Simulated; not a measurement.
## GeSiH7F: geometry relaxation (part 1 of 2)

The run: geometry relaxation of GeSiH7F. Method and program: RKS r2SCAN/def2-SVP.

The input holds or restrains some coordinates. It belongs to a series of runs on one base structure; here: pulled along the bonds that form and break, towards end B. Figures and captions count atoms from 1; the log counts them from 0 in places.

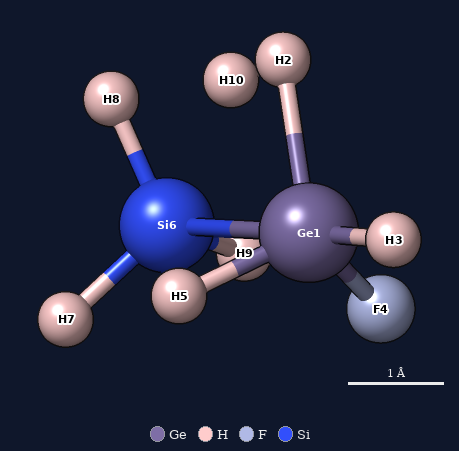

Fig. 1: The starting structure (ball-and-stick view, seen at an oblique angle; atoms are numbered from 1 in the order of the input). Sticks mark near contacts. Bond lengths as drawn: F–Ge 1.68 Å, Ge–H 1.55 to 1.90 Å, Ge–Si 2.61 Å and H–Si 1.46 Å.

Summary:

- outcome: converged under the restraints of the input
- total energy: −67212.5938 eV
- mean-field energy: −67212.5938 eV
- largest force (length of the vector) at the end, held atoms and coordinates included: 1.731 eV/Å
- hardware: 4 threads of Arm Neoverse V2, 24 GiB of memory available, shared host
- wall time: 36 s (CPU time 2.2 min)
- peak memory: 0.17 GiB

The input:
```yaml
crystal:
  periodic: [false, false, false]
  atoms:
    - { symbol: Ge, position_ang: [0.0, 0.0, 0.0] }
    - { symbol: H, position_ang: [0.0, 0.0, 1.9] }
    - { symbol: H, position_ang: [1.4616, 0.0, -0.5162] }
    - { symbol: F, position_ang: [-0.7913, 1.3709, -0.5594] }
    - { symbol: H, position_ang: [-0.73, -1.2648, -0.5162] }
    - { symbol: Si, position_ang: [-2.4768, 0.0079, 0.823] }
    - { symbol: H, position_ang: [-3.2675, -0.9008, -0.0021] }
    - { symbol: H, position_ang: [-2.5293, -0.4296, 2.2149] }
    - { symbol: H, position_ang: [-3.0212, 1.3585, 0.7172] }
    - { symbol: H, position_ang: [-0.97, 0.0031, 1.9684] }
basis:
  gaussian: { orbitals: def2-SVP }
hamiltonian:
  xc: r2scan
relax:
  f_tol: 0.15
  max_steps: 25
  restrain:
    - { distance: [0, 5], at: 2.31, k: 30.0 }
    - { distance: [9, 1], at: 0.66, k: 30.0 }
    - { distance: [0, 1], at: 2.75, k: 30.0 }
    - { distance: [9, 5], at: 2.66, k: 30.0 }
output:
  orbitals: {}
```

Command:
```bash
dft run input.yaml --threads 4 --pin off --max-ram 5120MiB --backend cpu --events-out ev --progress --plain --runs-dir out
```

The program's output:
```
The last accepted step is kept in [file] (removed where the run ends without a failure and the disk answers)
Engine: dft, aarch64-unknown-linux-gnu
Functional definition: r2SCAN
  parameter k0 = 0.174
  parameter k1 = 0.065
  parameter a1 = 4.9479
  exchange = r2scan_x(k0 = k0, k1 = k1, a1 = a1)
  correlation = r2scan_c
1101 factors; their error is unknown
mean field evaluation 1: about -67204.8236 eV, gradient 3.7e1 eV
mean field evaluation 2: about -67188.2068 eV, gradient 9.2e1 eV
mean field evaluation 4: about -67206.8535 eV, gradient 1.3e1 eV
mean field evaluation 8: about -67207.5193 eV, gradient 2.8e-1 eV
mean field evaluation 16: about -67207.4430 eV, gradient 3.2e-4 eV
mean field -67207.44304005 eV, -2469.8279768808 hartree, gradient 7.7e-5 eV, S^2 0.000000; 1 other end points of the search recorded, 0 dependent functions left out
the calculation of the forces begins
reference -67207.44305041 eV, -2469.8279772615 hartree; 31, 31 occupied and 68, 68 virtual orbitals, 1101 factors
relax step   1: F+E_penalty+E_count = -67207.44304005 eV  Δ(F+E_penalty+E_count) = +0.000e0 eV  max|allowed force component| = 3.003e0 eV/Å  E_restraint = 22.48188857 eV  max|allowed force component, restraints' pulls added| = 2.714e1 eV/Å  Δτ_max = 0.0000 Å  (47 SCF iters, accepted)
  distance Ge 0 - Si 5 = 2.6100 Å
  distance H 9 - H 1 = 0.9724 Å
  distance Ge 0 - H 1 = 1.9000 Å
  distance H 9 - Si 5 = 1.8927 Å
these checks for a lower state are left out or cut short: starts, cluster_reference, orbital_swaps, neighbouring_geometries, increment
1101 factors; their error is unknown
mean field evaluation 32: about -67208.4241 eV, gradient 2.1e-5 eV
mean field -67208.42414918 eV, -2469.8640319762 hartree, gradient 2.1e-5 eV, S^2 0.000000; 0 other end points of the search recorded, 0 dependent functions left out
[... from here on the field's lines of each further geometry are left out, up to the last ...]
relax step   2: F+E_penalty+E_count = -67208.42414918 eV  Δ(F+E_penalty+E_count) = -9.811e-1 eV  max|allowed force component| = 3.540e0 eV/Å  E_restraint = 9.26074470 eV  max|allowed force component, restraints' pulls added| = 1.755e1 eV/Å  Δτ_max = 0.1947 Å  (38 SCF iters, accepted)
relax step   3: F+E_penalty+E_count = -67208.91726900 eV  Δ(F+E_penalty+E_count) = -4.931e-1 eV  max|allowed force component| = 5.112e0 eV/Å  E_restraint = 2.49670197 eV  max|allowed force component, restraints' pulls added| = 9.074e0 eV/Å  Δτ_max = 0.1947 Å  (34 SCF iters, accepted)
relax step   4: F+E_penalty+E_count = -67210.24438311 eV  Δ(F+E_penalty+E_count) = -1.327e0 eV  max|allowed force component| = 4.715e0 eV/Å  E_restraint = 0.35406755 eV  max|allowed force component, restraints' pulls added| = 4.896e0 eV/Å  Δτ_max = 0.1946 Å  (30 SCF iters, accepted)
relax step   5: F+E_penalty+E_count = -67211.31272287 eV  Δ(F+E_penalty+E_count) = -1.068e0 eV  max|allowed force component| = 2.948e0 eV/Å  E_restraint = 0.03916863 eV  max|allowed force component, restraints' pulls added| = 1.836e0 eV/Å  Δτ_max = 0.1948 Å  (34 SCF iters, accepted)
relax step   6: F+E_penalty+E_count = -67211.86634044 eV  Δ(F+E_penalty+E_count) = -5.536e-1 eV  max|allowed force component| = 1.520e0 eV/Å  E_restraint = 0.07934620 eV  max|allowed force component, restraints' pulls added| = 7.827e-1 eV/Å  Δτ_max = 0.1947 Å  (28 SCF iters, accepted)
relax step   7: F+E_penalty+E_count = -67212.15013747 eV  Δ(F+E_penalty+E_count) = -2.838e-1 eV  max|allowed force component| = 1.493e0 eV/Å  E_restraint = 0.07729922 eV  max|allowed force component, restraints' pulls added| = 5.494e-1 eV/Å  Δτ_max = 0.1993 Å  (27 SCF iters, accepted)
relax step   8: F+E_penalty+E_count = -67212.33184925 eV  Δ(F+E_penalty+E_count) = -1.817e-1 eV  max|allowed force component| = 1.182e0 eV/Å  E_restraint = 0.08172819 eV  max|allowed force component, restraints' pulls added| = 8.848e-1 eV/Å  Δτ_max = 0.1950 Å  (27 SCF iters, accepted)
relax step   9: F+E_penalty+E_count = -67212.42084125 eV  Δ(F+E_penalty+E_count) = -8.899e-2 eV  max|allowed force component| = 1.441e0 eV/Å  E_restraint = 0.06724348 eV  max|allowed force component, restraints' pulls added| = 3.739e-1 eV/Å  Δτ_max = 0.1998 Å  (27 SCF iters, accepted)
relax step  10: F+E_penalty+E_count = -67212.47282118 eV  Δ(F+E_penalty+E_count) = -5.198e-2 eV  max|allowed force component| = 1.468e0 eV/Å  E_restraint = 0.06346638 eV  max|allowed force component, restraints' pulls added| = 2.403e-1 eV/Å  Δτ_max = 0.1997 Å  (27 SCF iters, accepted)
relax step  11: F+E_penalty+E_count = -67212.52053809 eV  Δ(F+E_penalty+E_count) = -4.772e-2 eV  max|allowed force component| = 1.174e0 eV/Å  E_restraint = 0.07291258 eV  max|allowed force component, restraints' pulls added| = 5.513e-1 eV/Å  Δτ_max = 0.1916 Å  (26 SCF iters, accepted)
relax step  12: F+E_penalty+E_count = -67212.54171815 eV  Δ(F+E_penalty+E_count) = -2.118e-2 eV  max|allowed force component| = 1.378e0 eV/Å  E_restraint = 0.05778944 eV  max|allowed force component, restraints' pulls added| = 7.497e-2 eV/Å  Δτ_max = 0.1994 Å  (27 SCF iters, accepted)
relax step  13: F+E_penalty+E_count = -67212.54302873 eV  Δ(F+E_penalty+E_count) = -1.311e-3 eV  max|allowed force component| = 1.307e0 eV/Å  E_restraint = 0.05878343 eV  max|allowed force component, restraints' pulls added| = 1.784e-1 eV/Å  Δτ_max = 0.1901 Å  (26 SCF iters, accepted)
relax step  14: F+E_penalty+E_count = -67212.55349974 eV  Δ(F+E_penalty+E_count) = -1.047e-2 eV  max|allowed force component| = 1.427e0 eV/Å  E_restraint = 0.05529947 eV  max|allowed force component, restraints' pulls added| = 6.330e-2 eV/Å  Δτ_max = 0.1430 Å  (27 SCF iters, accepted)
relax step  15: F+E_penalty+E_count = -67212.58092153 eV  Δ(F+E_penalty+E_count) = -2.742e-2 eV  max|allowed force component| = 1.108e0 eV/Å  E_restraint = 0.08290905 eV  max|allowed force component, restraints' pulls added| = 6.770e-1 eV/Å  Δτ_max = 0.1952 Å  (28 SCF iters, rejected (line search))
relax step  16: F+E_penalty+E_count = -67212.56059442 eV  Δ(F+E_penalty+E_count) = -7.095e-3 eV  max|allowed force component| = 1.450e0 eV/Å  E_restraint = 0.05659275 eV  max|allowed force component, restraints' pulls added| = 8.016e-2 eV/Å  Δτ_max = 0.0952 Å  (28 SCF iters, accepted)
relax step  17: F+E_penalty+E_count = -67212.57392557 eV  Δ(F+E_penalty+E_count) = -1.333e-2 eV  max|allowed force component| = 1.360e0 eV/Å  E_restraint = 0.06425982 eV  max|allowed force component, restraints' pulls added| = 2.564e-1 eV/Å  Δτ_max = 0.0975 Å  (28 SCF iters, accepted)
relax step  18: F+E_penalty+E_count = -67212.58915297 eV  Δ(F+E_penalty+E_count) = -1.523e-2 eV  max|allowed force component| = 1.218e0 eV/Å  E_restraint = 0.07576427 eV  max|allowed force component, restraints' pulls added| = 5.749e-1 eV/Å  Δτ_max = 0.1463 Å  (27 SCF iters, accepted)
relax step  19: F+E_penalty+E_count = -67212.59430056 eV  Δ(F+E_penalty+E_count) = -5.148e-3 eV  max|allowed force component| = 1.285e0 eV/Å  E_restraint = 0.07075679 eV  max|allowed force component, restraints' pulls added| = 4.992e-1 eV/Å  Δτ_max = 0.1106 Å  (27 SCF iters, accepted)
the calculation of the forces begins
reference -67212.59378234 eV, -2470.0172631685 hartree; 31, 31 occupied and 68, 68 virtual orbitals, 1101 factors
relax step  20: F+E_penalty+E_count = -67212.59377198 eV  Δ(F+E_penalty+E_count) = +5.286e-4 eV  max|allowed force component| = 1.643e0 eV/Å  E_restraint = 0.05732885 eV  max|allowed force component, restraints' pulls added| = 3.458e-2 eV/Å  Δτ_max = 0.1114 Å  (28 SCF iters, accepted)
```

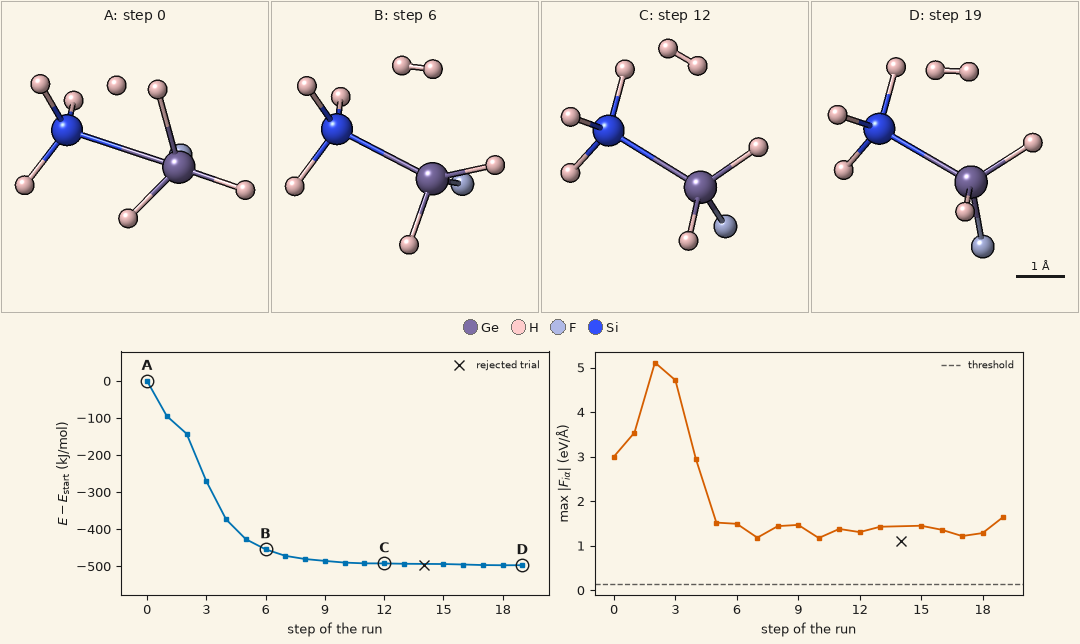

Fig. 2: Frames of the restrained relaxation (ball-and-stick view, seen at a tilt) above the curves, on which the letters mark them (the first geometry is step 0 here and step 1 in the log).

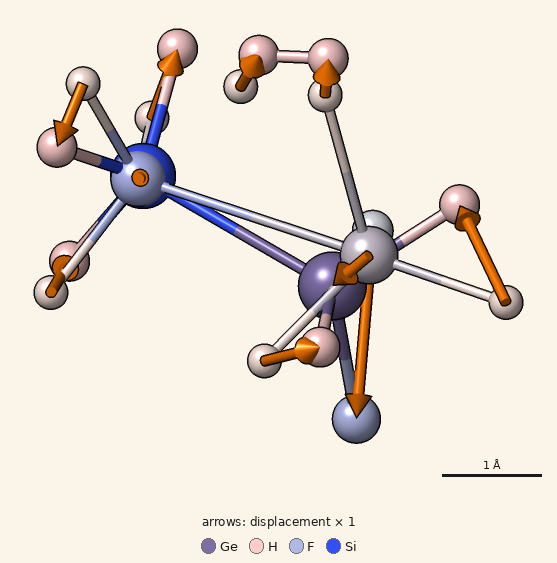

Fig. 3: Start (faint) and end (solid) with the displacements as orange arrows, at true length (ball-and-stick view, seen at a tilt). The two geometries are laid on each other by the best rigid fit. The energy falls by 497.0 kJ/mol in 19 geometry steps. The largest force component goes from 3 to 1.6 eV/Å. The line search rejected the trial step at point 14 (counted from 0) and went back. The largest move after the best rigid fit is that of F4, 1.94 Å. Largest moves by element: F 1.94 Å, H 1.42 Å, Ge 0.58 Å, Si 0.18 Å. Among the contacts that change: Ge1–H2 1.900 → 2.754 Å, Ge1–Si6 2.610 → 2.332 Å, H2–H10 0.972 → 0.717 Å, Ge1–F4 1.679 → 1.757 Å. New bonds form: H2–H10 (0.97 → 0.72 Å). Among the angles that change: H3–Ge1–Si6 178.9° → 114.8°, H5–Ge1–Si6 70.1° → 113.5°, F4–Ge1–Si6 69.8° → 107.3°. (Atoms are counted from 1 in the order of the input.)

```
  distance Ge 0 - Si 5 = 2.3316 Å
  distance H 9 - H 1 = 0.7174 Å
  distance Ge 0 - H 1 = 2.7536 Å
  distance H 9 - Si 5 = 2.6668 Å
1101 factors; their error is unknown
mean field -67212.59377198 eV, -2470.0172627878 hartree, gradient 1.2e-5 eV, S^2 0.000000; 1 other end points of the search recorded, 0 dependent functions left out
the calculation of the forces begins
reference -67212.59378234 eV, -2470.0172631685 hartree; 31, 31 occupied and 68, 68 virtual orbitals, 1101 factors
Total energy: -67212.59378234 eV, -2470.0172631685 hartree
Atom 0 at    -0.497575     0.007459    -0.352407 Å, force     0.504986    -0.012531    -0.442637 eV/Å
Atom 1 at     0.205837    -0.126829     2.306416 Å, force     1.643114     0.499429    -0.213057 eV/Å
Atom 2 at     0.547784     1.052653     0.067507 Å, force     0.005793     0.014042     0.004399 eV/Å
Atom 3 at    -0.835169     0.357021    -2.041076 Å, force    -0.000126    -0.017683     0.025115 eV/Å
Atom 4 at     0.129935    -1.397025    -0.340094 Å, force     0.012868    -0.006782     0.006453 eV/Å
Atom 5 at    -2.520028     0.131523     0.801110 Å, force    -0.685055     0.071137     0.197275 eV/Å
Atom 6 at    -3.642852     0.130472    -0.182466 Å, force    -0.003969     0.001728     0.004017 eV/Å
Atom 7 at    -2.663939    -1.046272     1.708555 Å, force    -0.017052    -0.008274    -0.007389 eV/Å
Atom 8 at    -2.581593     1.375504     1.625408 Å, force     0.005703     0.001747     0.000213 eV/Å
Atom 9 at    -0.466900    -0.339306     2.436648 Å, force    -1.466261    -0.542814     0.425611 eV/Å
Dipole moment:     0.038130    -0.079108     0.486343 e Å
```

Trajectory as extended XYZ (Å, eV, eV/Å), 20 frames, from step=1 to step=20:
```
10
Properties=species:S:1:pos:R:3:forces:R:3 step=1 energy=-67207.44304
Ge    0.0000    0.0000    0.0000   -0.0534  -3.0032   2.0949
H     0.0000    0.0000    1.9000    1.8527  -0.3405  -0.5713
H     1.4616    0.0000   -0.5162    0.3018   0.8599   0.0555
F    -0.7913    1.3709   -0.5594    0.3008   2.8086  -1.5052
H    -0.7300   -1.2648   -0.5162    0.8225  -0.4205   0.4023
Si   -2.4768    0.0079    0.8230   -0.7589   0.6499   0.5016
H    -3.2675   -0.9008   -0.0021   -0.3458  -0.6068  -0.2357
H    -2.5293   -0.4296    2.2149   -1.0015  -0.4711   1.4035
H    -3.0212    1.3585    0.7172   -0.5883   0.5319   0.2795
H    -0.9700    0.0031    1.9684   -0.5298  -0.0081  -2.4252
10
Properties=species:S:1:pos:R:3:forces:R:3 step=2 energy=-67208.42415
Ge   -0.0784   -0.0295   -0.1231   -0.7671  -1.7936   0.9058
H    -0.0049   -0.0046    2.0946   -0.2204  -0.0078   1.5162
H     1.4580    0.0107   -0.5154   -0.7253   0.1606   0.8827
F    -0.7936    1.4137   -0.5844   -0.2037   3.5399  -2.7967
H    -0.7312   -1.2850   -0.5208    0.5874  -1.8404  -1.9101
Si   -2.5189    0.0135    0.7263    1.2793   0.3842   1.8443
H    -3.2823   -0.9178   -0.0165   -1.1026  -1.0265  -1.0496
H    -2.5417   -0.4278    2.2048   -0.0223   0.0221  -0.3724
H    -3.0323    1.3695    0.7173   -0.6072   0.7268  -0.0638
H    -0.7992    0.0025    2.0470    1.7820  -0.1652   1.0437
10
Properties=species:S:1:pos:R:3:forces:R:3 step=3 energy=-67208.91727
Ge   -0.1806   -0.0437   -0.2267    0.9535  -0.7196   1.8638
H    -0.0058    0.0034    2.2565    5.1119   0.0818   1.2890
H     1.4344    0.0061   -0.4929   -1.4323   0.1012   0.7767
F    -0.8005    1.4672   -0.6369   -0.1369   3.1517  -2.6875
H    -0.7257   -1.3224   -0.5716    0.0606  -2.5540  -2.4350
Si   -2.5140    0.0157    0.6506    1.3884   0.4724   3.6630
H    -3.2995   -0.9309   -0.0348   -1.0714  -1.0986  -1.2092
H    -2.5319   -0.4242    2.1863   -0.1881   0.1405  -1.1685
H    -3.0382    1.3770    0.7132   -0.4641   0.5245  -0.2353
H    -0.6628   -0.0031    2.1857   -4.2217  -0.0998   0.1431
10
Properties=species:S:1:pos:R:3:forces:R:3 step=4 energy=-67210.24438
Ge   -0.2724   -0.0306   -0.2240    0.3539  -0.9942   0.6701
H     0.0909    0.0091    2.4253    4.7148   0.1136   1.1692
H     1.3353    0.0166   -0.4504   -1.2236   0.0535   0.8304
F    -0.7706    1.5345   -0.7644    0.1396   1.3651  -1.9104
H    -0.7171   -1.4184   -0.7017    0.5039  -0.5369  -1.5425
Si   -2.5054    0.0219    0.6480    0.4981   0.2563   3.0720
H    -3.3092   -0.9418   -0.0665   -0.4776  -0.5073  -0.7837
H    -2.5566   -0.4289    2.1489   -0.1032   0.0969  -0.9099
H    -3.0555    1.3880    0.6990   -0.2450   0.2778  -0.2425
H    -0.5641   -0.0049    2.3153   -4.1609  -0.1247  -0.3527
10
Properties=species:S:1:pos:R:3:forces:R:3 step=5 energy=-67211.31272
Ge   -0.3797   -0.0417   -0.2020    0.6660   0.2278  -0.7377
H     0.1986    0.0032    2.5050    2.9478   0.0778   0.6716
H     1.2016    0.0215   -0.3285   -0.7327   0.0380   0.9262
F    -0.7228    1.5411   -0.9531    0.0723  -0.3849  -0.7735
H    -0.6519   -1.4263   -0.8522    0.1485   0.0174  -0.8783
Si   -2.5262    0.0330    0.7248   -0.2697   0.0029   1.3267
H    -3.2950   -0.9300   -0.1041   -0.0958   0.0262  -0.1900
H    -2.5819   -0.4509    2.1529   -0.1185   0.0033  -0.1970
H    -3.0795    1.4089    0.6804   -0.0708   0.0808  -0.0632
H    -0.4877   -0.0136    2.4064   -2.5470  -0.0892  -0.0848
```
